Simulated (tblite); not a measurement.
## C5H12Si: geometry relaxation (part 1 of 2)

The run: geometry relaxation of C5H12Si (1,1-dimethylsiletane). Method and program: GFN2-xTB geometry optimisation, gas phase (tblite 0.8.0).

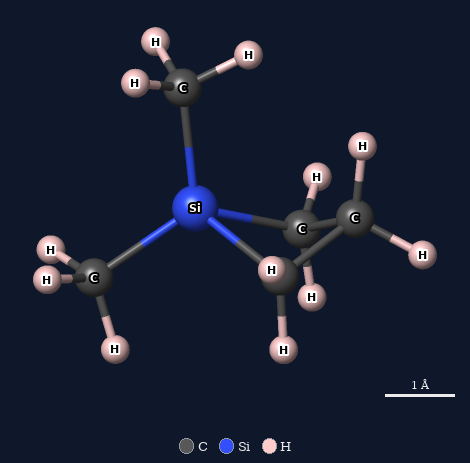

The structure as given in the input (ball-and-stick view, seen at a tilt). Bond lengths as drawn: C–C 1.51 to 1.56 Å, C–H 1.07 to 1.14 Å and C–Si 1.82 to 1.86 Å.

### Input
```
{"job": {"kind": "relax", "xc": "GFN2-xTB", "basis": "xTB"}, "charge": 0, "multiplicity": 1}
C     -1.090200    -1.160800    -1.555400
Si    -0.459400    -0.151900    -0.177000
C     -1.544100     0.257400     1.240900
C      0.754400     1.199300    -0.566900
C      1.518100     0.756200     0.716100
C      1.268900    -0.665500     0.268900
H     -1.974600    -0.713100    -2.081500
H     -0.266400    -1.382300    -2.255400
H     -1.442400    -2.155100    -1.166200
H     -2.401100     0.957400     0.960400
H     -1.961100    -0.678800     1.677800
H     -1.019900     0.800900     2.048100
H      1.388300     1.046600    -1.410700
H      0.351300     2.198200    -0.522100
H      2.598800     1.020600     0.682000
H      1.049100     1.076200     1.675300
H      1.883800    -0.948300    -0.614300
H      1.328800    -1.444300     1.056500
```

The first line tells a small driver script what to run in tblite; the rest is the geometry in Å.

Run as:
```bash
OMP_NUM_THREADS=1 python <driver script> task.json out
```

### What the program printed
```
step      E/eV     max force
  0    -502.44547    3.426
  1    -502.88158    1.432
  2    -503.03477    1.094
  3    -503.16398    0.829
  4    -503.24829    0.471
  5    -503.29197    0.494
  6    -503.32616    0.483
  7    -503.36354    0.482
  8    -503.39793    0.426
  9    -503.42171    0.413
 10    -503.43734    0.393
 11    -503.45318    0.286
 12    -503.47158    0.423
 13    -503.48902    0.392
 14    -503.50321    0.324
 15    -503.51562    0.264
 16    -503.52989    0.358
 17    -503.54912    0.528
 18    -503.57190    0.487
 19    -503.59262    0.441
 20    -503.60637    0.260
 21    -503.61438    0.246
 22    -503.61975    0.236
 23    -503.62322    0.133
 24    -503.62513    0.094
 25    -503.62617    0.068
 26    -503.62693    0.065
 27    -503.62788    0.092
 28    -503.62944    0.164
 29    -503.63169    0.203
 30    -503.63422    0.180
 31    -503.63630    0.109
 32    -503.63807    0.115
 33    -503.64014    0.147
 34    -503.64359    0.232
 35    -503.64768    0.243
 36    -503.65190    0.157
 37    -503.65480    0.132
 38    -503.65680    0.107
 39    -503.65812    0.126
 40    -503.65903    0.091
 41    -503.65954    0.052
 42    -503.65980    0.045
 43    -503.66009    0.040
 44    -503.66031    0.045
 45    -503.66049    0.033
 46    -503.66062    0.022
 47    -503.66075    0.031
 48    -503.66089    0.033
 49    -503.66104    0.040
 50    -503.66120    0.035
 51    -503.66139    0.033
 52    -503.66162    0.039
 53    -503.66191    0.038
 54    -503.66220    0.048
 55    -503.66245    0.037
 56    -503.66269    0.038
 57    -503.66296    0.042
 58    -503.66326    0.047
 59    -503.66355    0.051
 60    -503.66379    0.035
 61    -503.66390    0.075
 62    -503.66412    0.049
 63    -503.66427    0.024
 64    -503.66438    0.012
 65    -503.66441    0.012
 66    -503.66444    0.011
 67    -503.66446    0.009
```

### Trajectory as extended XYZ (Å, eV, eV/Å), 27 of the 68 frames kept, from step=0 to step=67
```
18
Properties=species:S:1:pos:R:3:forces:R:3 step=0 energy=-502.44547
C    -1.0902   -1.1608   -1.5554   -1.6250  -1.7380  -1.4820
Si   -0.4594   -0.1519   -0.1770    0.2790  -0.0950  -0.8990
C    -1.5441    0.2574    1.2409   -1.9870   0.8470   1.5240
C     0.7544    1.1993   -0.5669   -0.4090   2.3550   1.2780
C     1.5181    0.7562    0.7161    1.1470   0.4660  -1.3640
C     1.2689   -0.6655    0.2689    0.5670  -2.6770   2.0620
H    -1.9746   -0.7131   -2.0815    1.0280  -0.4570   0.3080
H    -0.2664   -1.3823   -2.2554   -0.7000   0.1980   0.1140
H    -1.4424   -2.1551   -1.1662    0.2730   0.8850  -0.4330
H    -2.4011    0.9574    0.9604    0.9190  -1.1110   0.2680
H    -1.9611   -0.6788    1.6778    0.0810   0.8340  -0.2310
H    -1.0199    0.8009    2.0481   -0.2050  -0.4430  -0.4070
H     1.3883    1.0466   -1.4107    0.1330   0.1810  -0.4910
H     0.3513    2.1982   -0.5221    0.2870   0.7100  -0.2990
H     2.5988    1.0206    0.6820   -0.6510   0.1070   0.3680
H     1.0491    1.0762    1.6753    0.5230  -0.3880  -0.9130
H     1.8838   -0.9483   -0.6143   -0.3140   0.1440   0.9290
H     1.3288   -1.4443    1.0565    0.6540   0.1810  -0.3330
18
Properties=species:S:1:pos:R:3:forces:R:3 step=3 energy=-503.16398
C    -1.1327   -1.2144   -1.6009    0.2250   0.3330   0.3790
Si   -0.4564   -0.1596   -0.2085    0.0530   0.1470   0.1250
C    -1.5891    0.2733    1.2735    0.5890  -0.2580  -0.5240
C     0.7571    1.2755   -0.5306   -0.2730  -0.0320  -0.2210
C     1.5493    0.7524    0.6663    0.1210  -0.1020   0.0650
C     1.2778   -0.7229    0.3324   -0.2920   0.1960   0.1970
H    -1.9482   -0.7300   -2.0888   -0.3720   0.0320  -0.4300
H    -0.3057   -1.3786   -2.2655   -0.0290  -0.1920  -0.5200
H    -1.4450   -2.1457   -1.1834   -0.2950  -0.5510  -0.0380
H    -2.3873    0.9188    0.9696   -0.4770   0.1490  -0.0710
H    -1.9726   -0.6451    1.6783   -0.3440  -0.1560   0.2520
H    -1.0270    0.7841    2.0401    0.0550   0.0240   0.1440
H     1.3704    1.0724   -1.4154   -0.3250   0.4400   0.0370
H     0.3635    2.2777   -0.5339    0.3450   0.4310   0.0940
H     2.5914    1.0346    0.6983    0.3570   0.1020  -0.0610
H     1.0888    1.0508    1.6114    0.1520  -0.0730  -0.1100
H     1.8685   -0.9533   -0.5542    0.0610  -0.3510   0.2820
H     1.3799   -1.4772    1.0879    0.4480  -0.1400   0.3980
18
Properties=species:S:1:pos:R:3:forces:R:3 step=5 energy=-503.29197
C    -1.1389   -1.2205   -1.6019    0.0090   0.0940   0.0320
Si   -0.4527   -0.1558   -0.2147    0.0690   0.0530   0.1140
C    -1.5804    0.2658    1.2596   -0.0860  -0.0660  -0.0380
C     0.7464    1.3044   -0.5270   -0.1400  -0.1330  -0.0330
C     1.5680    0.7452    0.6478    0.0450   0.1810   0.1410
C     1.2682   -0.7331    0.3667    0.0940   0.0380  -0.0020
H    -1.9564   -0.7374   -2.1156   -0.1210  -0.1030  -0.0900
H    -0.3280   -1.3884   -2.2986   -0.1200  -0.1700  -0.2160
H    -1.4627   -2.1704   -1.1953   -0.1060  -0.0390  -0.1720
H    -2.4055    0.9079    0.9704   -0.0410  -0.0100  -0.0290
H    -1.9964   -0.6369    1.6918   -0.0840  -0.0430   0.0360
H    -1.0278    0.7773    2.0433   -0.0270  -0.0370  -0.0860
H     1.3423    1.1108   -1.4162   -0.1590   0.3170  -0.2060
H     0.3895    2.3380   -0.5320    0.3690  -0.2030   0.2590
H     2.6100    1.0460    0.7001    0.2210  -0.0770  -0.2530
H     1.1145    1.0370    1.5803   -0.0730   0.1720   0.4260
H     1.8641   -0.9779   -0.5097    0.0540  -0.4020   0.0420
H     1.4283   -1.4993    1.1275    0.0950   0.4270   0.0740
18
Properties=species:S:1:pos:R:3:forces:R:3 step=8 energy=-503.39793
C    -1.1459   -1.2203   -1.6093   -0.1510  -0.2150  -0.3230
Si   -0.4455   -0.1562   -0.2089   -0.0770  -0.2610  -0.1140
C    -1.5917    0.2517    1.2498   -0.2750   0.0310   0.1850
C     0.7352    1.3125   -0.5218    0.3690   0.0600   0.2040
C     1.5875    0.7600    0.6505    0.0330  -0.0360  -0.0870
C     1.2785   -0.7280    0.3920    0.1940   0.0500  -0.0360
H    -1.9757   -0.7585   -2.1438    0.0860  -0.0190   0.1970
H    -0.3678   -1.4181   -2.3487   -0.1220   0.0020   0.1300
H    -1.4891   -2.1871   -1.2300    0.0590   0.2760  -0.0780
H    -2.4230    0.8963    0.9661    0.1140  -0.0480  -0.0490
H    -2.0255   -0.6356    1.7049    0.0500  -0.0300  -0.0940
H    -1.0342    0.7658    2.0316   -0.0780  -0.0320  -0.1080
H     1.2969    1.1834   -1.4451    0.0000  -0.0460  -0.0580
H     0.4554    2.3626   -0.4898   -0.1160  -0.0630   0.3000
H     2.6471    1.0436    0.6650   -0.2170  -0.0720  -0.1320
H     1.1348    1.0497    1.6040    0.2680   0.1010  -0.1240
H     1.8677   -1.0524   -0.4672    0.0160  -0.0330   0.0050
H     1.4778   -1.4567    1.1775   -0.1530   0.3340   0.1820
18
Properties=species:S:1:pos:R:3:forces:R:3 step=10 energy=-503.43734
C    -1.1544   -1.2274   -1.6266    0.0210   0.0450   0.0170
Si   -0.4457   -0.1700   -0.2108    0.0350  -0.0380  -0.0500
C    -1.6080    0.2449    1.2516    0.0810  -0.0730  -0.1260
C     0.7481    1.3158   -0.5107    0.0010   0.0070  -0.0140
C     1.5982    0.7644    0.6487    0.0660  -0.1330  -0.1510
C     1.2926   -0.7211    0.3989   -0.0660  -0.0300  -0.0100
H    -1.9834   -0.7669   -2.1459   -0.0960   0.1490   0.0540
H    -0.3896   -1.4326   -2.3659    0.0840   0.0060  -0.0350
H    -1.4989   -2.1818   -1.2489   -0.0410  -0.0570   0.0760
H    -2.4269    0.8914    0.9598   -0.0400   0.0300  -0.0790
H    -2.0364   -0.6403    1.7059   -0.0210  -0.1040  -0.0340
H    -1.0414    0.7599    2.0207   -0.0420   0.0160   0.0070
H     1.2773    1.2126   -1.4609    0.0570  -0.1130   0.1290
H     0.4782    2.3649   -0.4498   -0.2340   0.0190   0.2540
H     2.6534    1.0377    0.6395    0.0030   0.0140  -0.0500
H     1.1592    1.0633    1.6106    0.2930   0.0290  -0.2610
H     1.8720   -1.0884   -0.4503    0.0550   0.1070   0.0360
H     1.4883   -1.4137    1.2107   -0.1570   0.1260   0.2370
18
Properties=species:S:1:pos:R:3:forces:R:3 step=13 energy=-503.48902
C    -1.1647   -1.2323   -1.6471    0.0570   0.1090   0.1930
Si   -0.4392   -0.1891   -0.2206    0.0630   0.2020   0.0660
C    -1.6209    0.2269    1.2374    0.1300  -0.0330  -0.1450
C     0.7560    1.3230   -0.4989   -0.3730  -0.0580  -0.1050
C     1.6240    0.7545    0.6211    0.0860   0.1070  -0.0360
C     1.3009   -0.7226    0.4106   -0.1050  -0.0610   0.1130
H    -2.0037   -0.7543   -2.1375    0.0190   0.1010   0.0050
H    -0.4070   -1.4482   -2.3916   -0.0020   0.0540  -0.0440
H    -1.5168   -2.1809   -1.2616   -0.0370  -0.0800   0.0560
H    -2.4332    0.8841    0.9392    0.0010  -0.0970  -0.0740
H    -2.0514   -0.6585    1.6978    0.0070   0.0200  -0.1010
H    -1.0587    0.7523    2.0053   -0.0290  -0.0470  -0.0080
H     1.2628    1.2343   -1.4611    0.0220   0.0930   0.0910
H     0.4690    2.3657   -0.3610   -0.1320  -0.1540  -0.0370
H     2.6697    1.0314    0.5954    0.3390  -0.0240  -0.1800
H     1.2343    1.0854    1.5822    0.0110   0.0010   0.0810
H     1.8869   -1.1187   -0.4201    0.0590  -0.0340   0.1540
H     1.4745   -1.3402    1.2870   -0.1140  -0.1020  -0.0300
18
Properties=species:S:1:pos:R:3:forces:R:3 step=15 energy=-503.51562
C    -1.1672   -1.2289   -1.6466   -0.0250  -0.0250   0.0300
Si   -0.4319   -0.1882   -0.2228   -0.0100  -0.0340   0.0060
C    -1.6205    0.2152    1.2206   -0.0570   0.0510   0.0520
C     0.7392    1.3225   -0.4979    0.0790  -0.0150   0.0780
C     1.6440    0.7550    0.6024    0.0420   0.1120   0.0680
C     1.2993   -0.7257    0.4237    0.0720   0.1060   0.0790
H    -2.0117   -0.7392   -2.1298    0.1730   0.0010   0.0810
H    -0.4170   -1.4513   -2.4060   -0.1350   0.1080   0.1100
H    -1.5279   -2.1832   -1.2638    0.0460   0.1290  -0.0050
H    -2.4354    0.8727    0.9217    0.0450  -0.1320  -0.0840
H    -2.0579   -0.6675    1.6844    0.0540   0.0420  -0.1510
H    -1.0707    0.7448    1.9959   -0.0090  -0.0590  -0.0210
H     1.2569    1.2510   -1.4535   -0.0830   0.1840  -0.0260
H     0.4495    2.3555   -0.3142   -0.1470  -0.0960  -0.1870
H     2.6994    1.0255    0.5573    0.0400  -0.0970  -0.2420
H     1.2796    1.0977    1.5691    0.0110   0.0130   0.1140
H     1.8990   -1.1358   -0.3918   -0.0120  -0.1200   0.2200
H     1.4558   -1.3075    1.3280   -0.0830  -0.1690  -0.1210
18
Properties=species:S:1:pos:R:3:forces:R:3 step=18 energy=-503.57190
C    -1.1740   -1.2201   -1.6365   -0.0150  -0.0180  -0.0880
Si   -0.4126   -0.1956   -0.2235    0.1190  -0.2330   0.0200
C    -1.6242    0.1950    1.1874   -0.0750   0.0070   0.0690
C     0.7214    1.3221   -0.4833    0.4580   0.1110   0.1150
C     1.6957    0.7705    0.5758   -0.0540  -0.1640   0.0920
C     1.3070   -0.7145    0.4680    0.1260   0.0070  -0.0170
H    -2.0064   -0.7032   -2.1027   -0.0210   0.0490   0.0690
H    -0.4592   -1.4411   -2.4240    0.0610   0.0500   0.0790
H    -1.5482   -2.1721   -1.2681    0.0230   0.0840   0.0490
H    -2.4401    0.8293    0.8649   -0.0670   0.0780  -0.0990
H    -2.0669   -0.6871    1.6311   -0.0020  -0.1690  -0.0210
H    -1.0973    0.7200    1.9753    0.0140   0.0540   0.0740
H     1.2246    1.3269   -1.4453   -0.1210   0.1460  -0.1430
H     0.3816    2.3220   -0.2444   -0.1350   0.1310  -0.1800
H     2.7663    0.9953    0.4294   -0.4810  -0.0720  -0.0260
H     1.3872    1.1300    1.5602    0.2260   0.0890  -0.0510
H     1.9243   -1.2003   -0.2880   -0.0420  -0.0850   0.0970
H     1.4033   -1.2645    1.4002   -0.0140  -0.0670  -0.0390
18
Properties=species:S:1:pos:R:3:forces:R:3 step=21 energy=-503.61438
C    -1.1821   -1.2124   -1.6366    0.0560   0.0830   0.0320
Si   -0.3800   -0.2192   -0.2219    0.0280   0.1050   0.0300
C    -1.6357    0.1734    1.1608    0.0340  -0.0600  -0.0420
C     0.7359    1.3353   -0.4618   -0.2180  -0.0330  -0.1090
C     1.7390    0.7684    0.5560   -0.1220  -0.0380  -0.0180
C     1.3249   -0.7118    0.5121   -0.0530  -0.1290   0.0150
H    -2.0090   -0.6640   -2.0716   -0.0710   0.0480   0.0410
H    -0.4908   -1.4308   -2.4401    0.1320  -0.0100  -0.0140
H    -1.5684   -2.1566   -1.2689   -0.0070   0.0010   0.0360
H    -2.4502    0.7960    0.8028    0.0420   0.0280   0.0040
H    -2.0781   -0.7228    1.5814    0.0060  -0.0560   0.0150
H    -1.1254    0.7013    1.9615   -0.1130   0.0120   0.0120
H     1.1808    1.4168   -1.4513   -0.0160   0.0630   0.0240
H     0.3147    2.3031   -0.1903    0.1230  -0.0350  -0.0750
H     2.7843    0.9605    0.3092   -0.0720  -0.0290   0.0670
H     1.5189    1.1710    1.5441    0.1610   0.0580  -0.0090
H     1.9462   -1.2733   -0.1801    0.0430  -0.0340  -0.0230
H     1.3576   -1.2223    1.4715    0.0470   0.0250   0.0120
18
Properties=species:S:1:pos:R:3:forces:R:3 step=23 energy=-503.62322
C    -1.1815   -1.2059   -1.6368    0.0180   0.0190   0.0030
Si   -0.3697   -0.2214   -0.2205   -0.1100   0.0090  -0.0170
C    -1.6383    0.1634    1.1516   -0.0100  -0.0170   0.0110
C     0.7294    1.3369   -0.4617   -0.1090  -0.0690  -0.0310
C     1.7428    0.7636    0.5480   -0.0370   0.0420  -0.0510
C     1.3272   -0.7191    0.5240   -0.0510   0.0100  -0.0130
H    -2.0144   -0.6497   -2.0591    0.0550  -0.0180   0.0400
H    -0.4907   -1.4286   -2.4446    0.0070   0.0290   0.0600
H    -1.5740   -2.1506   -1.2669    0.0450   0.0840  -0.0090
H    -2.4498    0.7890    0.7857    0.0640  -0.0450   0.0200
H    -2.0807   -0.7372    1.5686    0.0200   0.0250  -0.0190
H    -1.1415    0.6971    1.9583   -0.1040  -0.0260  -0.0030
H     1.1676    1.4447   -1.4515    0.0010   0.0030   0.0240
H     0.3032    2.2970   -0.1778    0.0910   0.0010  -0.0190
H     2.7814    0.9487    0.2806    0.0450  -0.0460  -0.0160
H     1.5689    1.1869    1.5365    0.0180   0.0010  -0.0040
H     1.9550   -1.2952   -0.1520    0.0080  -0.0030   0.0130
H     1.3475   -1.2069    1.4946    0.0480   0.0010   0.0130
18
Properties=species:S:1:pos:R:3:forces:R:3 step=26 energy=-503.62693
C    -1.1787   -1.2012   -1.6354    0.0080   0.0100   0.0060
Si   -0.3738   -0.2216   -0.2199    0.0190  -0.0060   0.0340
C    -1.6393    0.1588    1.1499   -0.0210  -0.0040   0.0210
C     0.7208    1.3331   -0.4646    0.0550   0.0250   0.0150
C     1.7406    0.7636    0.5421    0.0250  -0.0180  -0.0080
C     1.3231   -0.7206    0.5261    0.0010   0.0240   0.0040
H    -2.0118   -0.6455   -2.0524    0.0100   0.0160  -0.0200
H    -0.4871   -1.4241   -2.4401    0.0250   0.0270   0.0080
H    -1.5712   -2.1426   -1.2652    0.0160  -0.0060   0.0110
H    -2.4459    0.7841    0.7814   -0.0380  -0.0090  -0.0180
H    -2.0801   -0.7415    1.5635   -0.0240  -0.0320   0.0030
H    -1.1551    0.6946    1.9596   -0.0230  -0.0020   0.0470
H     1.1637    1.4517   -1.4503   -0.0120  -0.0470  -0.0260
H     0.3065    2.2963   -0.1788    0.0170   0.0270   0.0120
H     2.7810    0.9403    0.2710   -0.0010  -0.0370  -0.0530
H     1.5843    1.1914    1.5326   -0.0360  -0.0100  -0.0350
H     1.9570   -1.3002   -0.1429   -0.0370   0.0180   0.0060
H     1.3486   -1.2040    1.5000    0.0160   0.0260  -0.0080
18
Properties=species:S:1:pos:R:3:forces:R:3 step=28 energy=-503.62944
C    -1.1764   -1.1968   -1.6346    0.0180   0.0290   0.0390
Si   -0.3765   -0.2236   -0.2159    0.1080   0.1050   0.0650
C    -1.6440    0.1540    1.1510   -0.0130  -0.0030   0.0100
C     0.7203    1.3334   -0.4642    0.0080   0.0420  -0.0030
C     1.7444    0.7629    0.5348    0.0250  -0.0290   0.0130
C     1.3204   -0.7181    0.5299    0.0340  -0.0320   0.0380
H    -2.0077   -0.6408   -2.0496   -0.0390   0.0450  -0.0500
H    -0.4842   -1.4176   -2.4363    0.0660   0.0100  -0.0460
H    -1.5675   -2.1360   -1.2642   -0.0190  -0.0830   0.0200
H    -2.4473    0.7770    0.7749   -0.0810   0.0050  -0.0180
H    -2.0836   -0.7483    1.5589   -0.0490  -0.0510   0.0180
H    -1.1704    0.6910    1.9654    0.0040   0.0020   0.0490
H     1.1572    1.4538   -1.4524   -0.0170  -0.0550  -0.0300
H     0.3126    2.2995   -0.1739    0.0110  -0.0160   0.0000
H     2.7838    0.9282    0.2529   -0.0030  -0.0080  -0.0320
H     1.5946    1.1941    1.5244   -0.0040   0.0060  -0.0260
H     1.9543   -1.3047   -0.1314   -0.0310  -0.0010  -0.0450
H     1.3524   -1.1954    1.5070   -0.0170   0.0350  -0.0010
18
Properties=species:S:1:pos:R:3:forces:R:3 step=31 energy=-503.63630
C    -1.1682   -1.1780   -1.6292    0.0190   0.0090   0.0360
Si   -0.3695   -0.2196   -0.1957   -0.0160   0.0950   0.0190
C    -1.6662    0.1325    1.1510   -0.0360   0.0160   0.0030
C     0.7205    1.3398   -0.4605   -0.0060  -0.0170  -0.0150
C     1.7698    0.7573    0.5050    0.0370   0.0220   0.0020
C     1.3211   -0.7139    0.5544    0.0590  -0.0300   0.0150
H    -1.9997   -0.6138   -2.0403    0.0370  -0.0170  -0.0150
H    -0.4737   -1.3944   -2.4337    0.0000   0.0200   0.0190
H    -1.5619   -2.1203   -1.2619    0.0020  -0.0140  -0.0390
H    -2.4639    0.7459    0.7422   -0.0630  -0.0370   0.0630
H    -2.1046   -0.7826    1.5373   -0.0290   0.0360  -0.0060
H    -1.2295    0.6739    1.9853   -0.0160  -0.0350  -0.0180
H     1.1247    1.4689   -1.4625   -0.0280  -0.0290   0.0100
H     0.3262    2.3031   -0.1396    0.0120  -0.0580  -0.0540
H     2.7981    0.8820    0.1676   -0.0020   0.0640   0.0490
H     1.6596    1.2133    1.4879    0.1070   0.0170  -0.0130
H     1.9459   -1.3351   -0.0817   -0.0290  -0.0360  -0.0680
H     1.3537   -1.1463    1.5511   -0.0480  -0.0070   0.0100
18
Properties=species:S:1:pos:R:3:forces:R:3 step=34 energy=-503.64359
C    -1.1546   -1.1585   -1.6157   -0.0010  -0.0240  -0.0370
Si   -0.3686   -0.2000   -0.1711   -0.1020  -0.2080  -0.0140
C    -1.6927    0.1183    1.1557   -0.0400   0.0000  -0.0060
C     0.7233    1.3401   -0.4610    0.0710  -0.0430   0.0200
C     1.7924    0.7532    0.4809    0.0220  -0.0070  -0.0060
C     1.3262   -0.7125    0.5716   -0.0900   0.0790  -0.0770
H    -1.9831   -0.5942   -2.0366    0.0500  -0.0320   0.0320
H    -0.4553   -1.3662   -2.4209   -0.0050   0.0210   0.0760
H    -1.5509   -2.1084   -1.2640    0.0390   0.0720  -0.0380
H    -2.4931    0.7154    0.7306   -0.0640   0.0190   0.0780
H    -2.1277   -0.8068    1.5210    0.0010   0.0090  -0.0040
H    -1.2848    0.6551    2.0064   -0.0240  -0.0010  -0.0140
H     1.0962    1.4636   -1.4733    0.0190  -0.0110  -0.0440
H     0.3442    2.3011   -0.1307   -0.0270   0.0840  -0.0180
H     2.8083    0.8547    0.1096    0.0910   0.0740   0.0020
H     1.7239    1.2307    1.4556    0.0910   0.0170   0.0400
H     1.9288   -1.3598   -0.0630   -0.0470  -0.0070   0.0400
H     1.3500   -1.1131    1.5816    0.0150  -0.0410  -0.0320
```

The GFN2-xTB geometry optimisation behind this (18 atoms in its input) took 0.46 s (wall time) on one thread of Arm Neoverse V1. The host was shared with other jobs.
